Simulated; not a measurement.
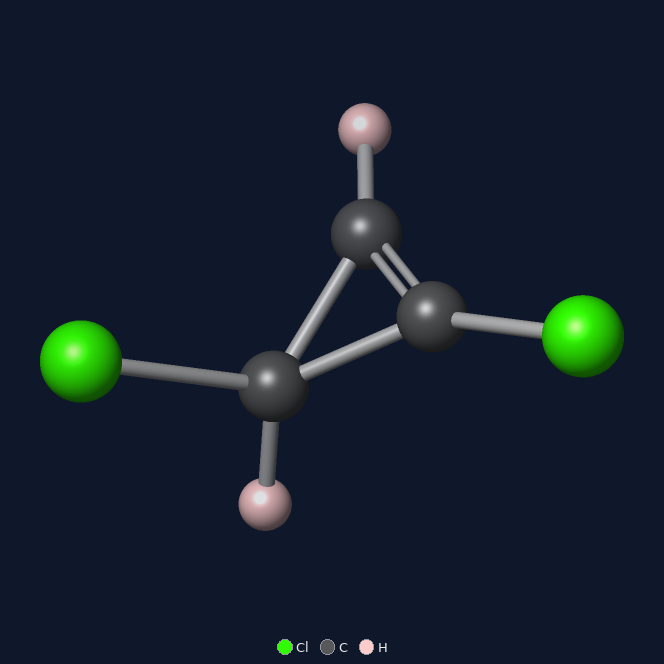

Starting geometry of the run.

Input file:

```yaml
crystal:
  periodic: [false, false, false]
  atoms:
    - {symbol: Cl, position_ang: [-1.904349, -1.542642, -0.332803]}
    - {symbol: C, position_ang: [-0.532647, -0.645677, -0.010441]}
    - {symbol: C, position_ang: [0.459662, -0.356346, 0.768586]}
    - {symbol: C, position_ang: [0.309395, 0.449457, -0.466126]}
    - {symbol: Cl, position_ang: [-0.285164, 2.137589, -0.366867]}
    - {symbol: H, position_ang: [1.027011, -0.487624, 1.673362]}
    - {symbol: H, position_ang: [0.987291, 0.377142, -1.311410]}
basis:
  gaussian: {orbitals: def2-SVP}
hamiltonian: {xc: {name: r2SCAN}}
md: {timestep: 0.5 fs, n_steps: 50, ensemble: nve, temperature: 300, initial_velocities: maxwell_boltzmann, seed: 495}
```

Command:

```sh
dft run in.yaml --threads 2 --pin off --events-out ev --progress --plain --max-ram 4352MiB
```

Output (its end):

```
mean field -28172.52705172 eV, -1035.3212731260 hartree, gradient 1.7e-5 eV, S^2 0.000000; 1 other end points of the search recorded, 0 dependent functions left out
the calculation of the forces begins
reference -28172.52705819 eV, -1035.3212733637 hartree; 27, 27 occupied and 61, 61 virtual orbitals, 980 factors
md step    50: t =    25.00 fs  T =   176.5 K  F+E_penalty+E_count = -28172.52705172 eV  E_kin = 0.114074 eV  conserved = -28172.41297737 eV  (51 SCF iters)
Total energy: -28172.52705819 eV, -1035.3212733637 hartree
Atom 0 at    -1.902214    -1.569666    -0.329295 Å, force    -0.595957    -0.124834    -0.191849 eV/Å
Atom 1 at    -0.588099    -0.592993    -0.018908 Å, force     1.689875    -0.185752     0.887829 eV/Å
Atom 2 at     0.448163    -0.366418     0.775099 Å, force    -0.200288     0.393918    -0.557446 eV/Å
Atom 3 at     0.329937     0.453765    -0.482284 Å, force     0.045343    -0.483354    -0.576603 eV/Å
Atom 4 at    -0.273503     2.148912    -0.361876 Å, force     0.131882     0.335500    -0.133199 eV/Å
Atom 5 at     1.082619    -0.458390     1.674501 Å, force    -0.475573    -0.129312    -0.436278 eV/Å
Atom 6 at     0.999507     0.340996    -1.395617 Å, force    -0.595281     0.193833     1.007546 eV/Å
Dipole moment:     0.208957    -0.394330     0.105390 e Å
```

The calculation finished and met its thresholds.

Time and hardware: the calculation behind this (7 atoms in its input) took 2.5 min of wall time on 2 threads of Arm Neoverse V1. The host was shared with other jobs. The program was a development build.
